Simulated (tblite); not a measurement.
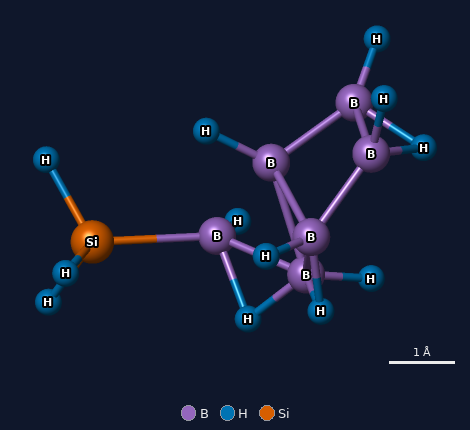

**Figure 1.** The structure as given in the input (ball-and-stick view, seen at a tilt).

## B₆SiH₁₂: saddle-point search

System: B₆SiH₁₂ (nido-B6H10 (SiH3 for H, site b on B)).
Method: GFN2-xTB saddle search (eigenvector following) and harmonic vibrations, gas phase (tblite 0.8.0).

**Input**
```
{"job": {"xc": "GFN2-xTB", "basis": "xTB", "kind": "saddle"}, "charge": 0, "multiplicity": 1}
B     -0.500430    -1.678338     0.315237
B     -1.270849    -0.062419    -0.248011
B      0.849512    -0.741192    -1.897813
B     -0.313914     1.356068     0.114172
B      0.580483    -0.296015    -0.359194
B      0.264760    -2.111046    -1.020154
H     -0.350701    -2.071835     1.416450
H     -1.620136     0.927609     0.456614
H      1.523128    -0.562895    -2.835195
Si     0.429948     2.072667     1.785513
H     -0.283779     3.287471     2.247283
H      1.840479     2.487243     1.701376
H      0.363591     1.179064     2.958704
H      1.487000    -0.160028     0.392692
H      1.079187    -2.951799    -1.155431
H     -1.704444    -1.098252     0.368163
H     -1.829007    -0.047548    -1.292431
H     -0.411251     2.132720    -0.772384
H     -0.133575    -1.661474    -2.175591
```

The first line tells a small driver script what to run in tblite; the rest is the geometry in Å.

Machine: 1 CPU thread, shared host.

Run as:
```bash
OMP_NUM_THREADS=1 python <driver script> task.json out
```

**What the program printed**
```
step      E/eV     max force
  0    -411.21024   0.0250
  1    -411.20108   0.0430
  2    -411.19315   0.0600
  3    -411.19157   0.1018
  4    -411.19482   0.0675
  5    -411.20002   0.1340
  6    -411.19659   0.0262
  7    -411.19948   0.0173
  8    -411.20268   0.0247
  9    -411.20447   0.0313
 10    -411.20501   0.0455
 11    -411.20544   0.0067
 12    -411.20550   0.0044
 13    -411.20554   0.0037
 14    -411.20563   0.0099
 15    -411.20621   0.0357
 16    -411.20584   0.0052
 17    -411.20642   0.0153
 18    -411.20779   0.0268
 19    -411.21066   0.0433
 20    -411.21581   0.0707
 21    -411.21100   0.0405
 22    -411.20794   0.0479
 23    -411.20835   0.0359
 24    -411.20929   0.0220
 25    -411.20868   0.0412
 26    -411.20930   0.0149
 27    -411.20934   0.0057
 28    -411.20935   0.0014
lowest wavenumbers (cm-1): -179.9 98.4 106.4 151.0 178.0 209.9
```

**Trajectory as extended XYZ (Å, eV, eV/Å), 6 of the 12 frames kept, from step=0 to step=28**
```
19
Properties=species:S:1:pos:R:3:forces:R:3 step=0 energy=-411.21024
B    -0.5004   -1.6783    0.3152    0.0040   0.0070  -0.0010
B    -1.2708   -0.0624   -0.2480    0.0030   0.0030  -0.0080
B     0.8495   -0.7412   -1.8978   -0.0090  -0.0080   0.0030
B    -0.3139    1.3561    0.1142    0.0010   0.0010   0.0030
B     0.5805   -0.2960   -0.3592   -0.0030   0.0030  -0.0140
B     0.2648   -2.1110   -1.0202    0.0010   0.0010   0.0070
H    -0.3507   -2.0718    1.4165    0.0020   0.0160   0.0040
H    -1.6201    0.9276    0.4566    0.0060   0.0070  -0.0110
H     1.5231   -0.5629   -2.8352   -0.0050  -0.0120  -0.0090
Si    0.4299    2.0727    1.7855   -0.0010  -0.0080   0.0070
H    -0.2838    3.2875    2.2473   -0.0060  -0.0130   0.0080
H     1.8405    2.4872    1.7014   -0.0040   0.0010   0.0090
H     0.3636    1.1791    2.9587    0.0020  -0.0100   0.0040
H     1.4870   -0.1600    0.3927    0.0000   0.0150  -0.0200
H     1.0792   -2.9518   -1.1554    0.0060  -0.0010   0.0110
H    -1.7044   -1.0983    0.3682    0.0040   0.0040  -0.0020
H    -1.8290   -0.0475   -1.2924   -0.0020   0.0030  -0.0050
H    -0.4113    2.1327   -0.7724    0.0040   0.0030   0.0070
H    -0.1336   -1.6615   -2.1756   -0.0010  -0.0110   0.0070
19
Properties=species:S:1:pos:R:3:forces:R:3 step=5 energy=-411.20002
B    -0.5470   -1.7018    0.3021   -0.0100   0.0020   0.0170
B    -1.3280   -0.0540   -0.1822    0.0100  -0.0240  -0.0480
B     0.8859   -0.6974   -1.8279   -0.0150  -0.0130  -0.0060
B    -0.1891    1.3031    0.0367    0.0960   0.0340  -0.0300
B     0.5846   -0.3214   -0.2642    0.0400   0.0000   0.0260
B     0.2376   -2.0695   -1.0482    0.0240   0.0030  -0.0090
H    -0.4095   -2.1744    1.3742    0.0000   0.0030  -0.0040
H    -1.6930    0.8848    0.5009   -0.1130   0.0120   0.0710
H     1.5859   -0.4627   -2.7319    0.0030   0.0020  -0.0030
Si    0.4731    2.0942    1.7100    0.0160   0.0650   0.0430
H    -0.3771    3.2138    2.1998    0.0640  -0.0730  -0.0310
H     1.8311    2.6722    1.6214   -0.0860  -0.0370   0.0120
H     0.5261    1.1794    2.8707   -0.0010   0.0380  -0.0260
H     1.4551   -0.3056    0.5452   -0.0370   0.0040  -0.0240
H     1.0306   -2.9246   -1.2172   -0.0050  -0.0040   0.0000
H    -1.7364   -1.1081    0.4050    0.0100  -0.0060  -0.0050
H    -1.8419   -0.0479   -1.2511    0.0030   0.0040   0.0110
H    -0.3606    2.0598   -0.8551    0.0020  -0.0090   0.0070
H    -0.1273   -1.5401   -2.1881    0.0000  -0.0020  -0.0020
19
Properties=species:S:1:pos:R:3:forces:R:3 step=10 energy=-411.20501
B    -0.4943   -1.6220    0.3518    0.0060  -0.0050  -0.0020
B    -1.3052    0.0079   -0.2391    0.0010   0.0010  -0.0010
B     0.8125   -0.7703   -1.9245   -0.0010  -0.0010   0.0110
B    -0.1555    1.3424    0.0415    0.0030   0.0020   0.0050
B     0.5957   -0.2752   -0.3848    0.0030  -0.0050  -0.0060
B     0.2684   -2.0948   -0.9726    0.0020   0.0100   0.0050
H    -0.3446   -1.9760    1.4670   -0.0020   0.0050  -0.0120
H    -1.7393    0.9224    0.4363    0.0010   0.0000  -0.0020
H     1.4555   -0.6075   -2.8863   -0.0050  -0.0020   0.0070
Si    0.4350    2.0308    1.7841   -0.0100   0.0160   0.0250
H    -0.4381    3.1091    2.3128    0.0280  -0.0310  -0.0180
H     1.7870    2.6209    1.7799   -0.0210  -0.0100   0.0030
H     0.4605    1.0501    2.8891    0.0010   0.0200  -0.0160
H     1.5220   -0.1660    0.3512   -0.0110   0.0060  -0.0110
H     1.0845   -2.9357   -1.0935   -0.0010   0.0000  -0.0010
H    -1.6848   -1.0599    0.3607    0.0010  -0.0010  -0.0010
H    -1.8180   -0.0194   -1.3074    0.0000  -0.0010   0.0020
H    -0.2797    2.1381   -0.8221    0.0020  -0.0050   0.0070
H    -0.1614   -1.6948   -2.1441    0.0020   0.0010   0.0050
19
Properties=species:S:1:pos:R:3:forces:R:3 step=17 energy=-411.20642
B    -0.4479   -1.5549    0.3899    0.0030   0.0000   0.0010
B    -1.3127    0.0707   -0.2689   -0.0010   0.0000  -0.0010
B     0.7406   -0.8268   -1.9944    0.0000  -0.0020   0.0070
B    -0.0728    1.3495    0.0373    0.0040  -0.0010   0.0050
B     0.5906   -0.2435   -0.4855    0.0020  -0.0050  -0.0030
B     0.3045   -2.0990   -0.9076    0.0010   0.0060  -0.0010
H    -0.2872   -1.8161    1.5281    0.0000   0.0030  -0.0060
H    -1.8302    0.9339    0.3933    0.0030   0.0000  -0.0010
H     1.3422   -0.7187   -2.9906   -0.0030  -0.0020   0.0030
Si    0.4092    1.9690    1.8374    0.0000   0.0000  -0.0030
H    -0.4989    3.0134    2.3641    0.0000  -0.0020  -0.0010
H     1.7518    2.5770    1.9171   -0.0030  -0.0020   0.0010
H     0.4104    0.9512    2.9060    0.0000   0.0000  -0.0010
H     1.5540   -0.0340    0.1817   -0.0110   0.0070  -0.0080
H     1.1308   -2.9324   -1.0026   -0.0010   0.0000   0.0010
H    -1.6361   -1.0244    0.3300    0.0010   0.0010   0.0000
H    -1.8127    0.0056   -1.3418    0.0000   0.0000   0.0010
H    -0.1526    2.1796   -0.7974    0.0040  -0.0020   0.0030
H    -0.1830   -1.7999   -2.0962    0.0020   0.0010   0.0030
19
Properties=species:S:1:pos:R:3:forces:R:3 step=22 energy=-411.20794
B    -0.4396   -1.5453    0.3979    0.0000   0.0000   0.0000
B    -1.3264    0.0921   -0.2594   -0.0010   0.0040  -0.0010
B     0.7231   -0.8354   -2.0073    0.0040  -0.0060   0.0100
B    -0.0177    1.3439    0.0250    0.0300  -0.0170  -0.0070
B     0.5911   -0.2448   -0.5002    0.0140   0.0060   0.0190
B     0.3141   -2.0945   -0.8974    0.0020   0.0080  -0.0050
H    -0.2797   -1.7985    1.5379    0.0000   0.0020  -0.0090
H    -1.8837    0.9169    0.4082   -0.0010  -0.0020   0.0000
H     1.3115   -0.7269   -3.0113   -0.0020   0.0010   0.0050
Si    0.4067    1.9622    1.8398    0.0010  -0.0010  -0.0040
H    -0.5296    2.9858    2.3547    0.0000   0.0000   0.0000
H     1.7368    2.5943    1.9514    0.0000   0.0000   0.0000
H     0.4106    0.9383    2.9027    0.0000   0.0000   0.0000
H     1.5554   -0.0204    0.1658   -0.0410   0.0130  -0.0210
H     1.1365   -2.9314   -0.9920   -0.0010   0.0000  -0.0010
H    -1.6228   -1.0230    0.3209    0.0010  -0.0020   0.0020
H    -1.8121    0.0218   -1.3387   -0.0010  -0.0010   0.0010
H    -0.0854    2.1766   -0.8085   -0.0030  -0.0070   0.0070
H    -0.1886   -1.8119   -2.0896    0.0010   0.0030   0.0030
19
Properties=species:S:1:pos:R:3:forces:R:3 step=28 energy=-411.20935
B    -0.4384   -1.5517    0.3971    0.0000   0.0000   0.0000
B    -1.3420    0.1013   -0.2380    0.0000   0.0000   0.0000
B     0.7158   -0.8345   -2.0108    0.0000   0.0000   0.0000
B     0.0363    1.3325    0.0138    0.0000   0.0000   0.0000
B     0.5857   -0.2548   -0.4992    0.0000   0.0000   0.0000
B     0.3212   -2.0907   -0.9008    0.0000   0.0000   0.0000
H    -0.2812   -1.8158    1.5345    0.0000   0.0000   0.0000
H    -1.9247    0.8855    0.4484    0.0000   0.0000   0.0000
H     1.2994   -0.7080   -3.0152    0.0000   0.0000   0.0000
Si    0.4082    1.9704    1.8333    0.0000   0.0010   0.0010
H    -0.5436    2.9917    2.3211    0.0010  -0.0010   0.0000
H     1.7327    2.6122    1.9679   -0.0010   0.0000   0.0000
H     0.4013    0.9543    2.9040    0.0000   0.0000   0.0000
H     1.5388   -0.0148    0.1765    0.0000   0.0000   0.0000
H     1.1370   -2.9330   -1.0006    0.0000   0.0000   0.0000
H    -1.6177   -1.0376    0.3121    0.0000   0.0000   0.0000
H    -1.8200    0.0412   -1.3214    0.0000   0.0000   0.0000
H    -0.0201    2.1591   -0.8263    0.0000   0.0000   0.0000
H    -0.1887   -1.8072   -2.0965    0.0000   0.0000   0.0000
```

**Results in brief**

```tsv
quantity	value
outcome	converged
total energy	−411.2093 eV
point group	C1
wall time	6.5 s
peak memory	0.18 GiB
```

Hardware used: one thread of Intel Xeon Platinum 8581C. The machine was shared with other jobs.
